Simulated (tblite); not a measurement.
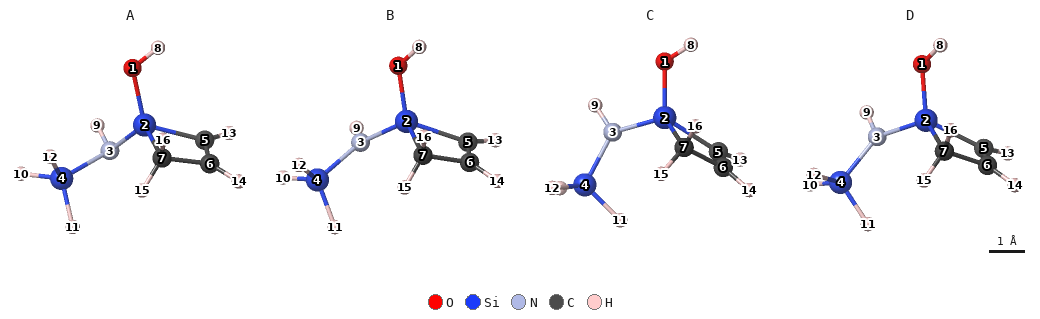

4 geometries from one relaxation of C$_{3}$H$_{9}$NOSi$_{2}$, in shuffled order. Style: ball-and-stick. Shown at a tilt.

Theory: tblite 0.8.0, GFN2-xTB geometry optimisation, gas phase. 

Order the frames from highest to lowest energy.

Answer. A, B, D, C. They are steps 0, 41, 68, 110, at +25.0 kcal/mol, +1.92 kcal/mol, +1.00 kcal/mol relative to the last. After 110 geometry steps the energy has fallen by 25.0 kcal/mol. The atom that moves furthest after the best rigid fit is H9 (1.23 Å). By element the largest moves are H 1.23 Å, N 0.94 Å, O 0.57 Å, C 0.42 Å, Si 0.26 Å. Some distances before and after: Si2–C7 1.792 → 1.925 Å, O1–Si2 1.721 → 1.634 Å, Si2–C5 1.813 → 1.893 Å, Si2–N3 1.774 → 1.720 Å. Bond angles that change, for instance: Si2–N3–Si4 109.9° → 129.0°, O1–Si2–N3 115.0° → 102.6°, N3–Si2–C5 111.4° → 120.5°. Among other motions, torsion angles change about O1–Si2 by about 60°. The run took 1.3 s on 1 thread of Arm Neoverse N1, on a shared host.
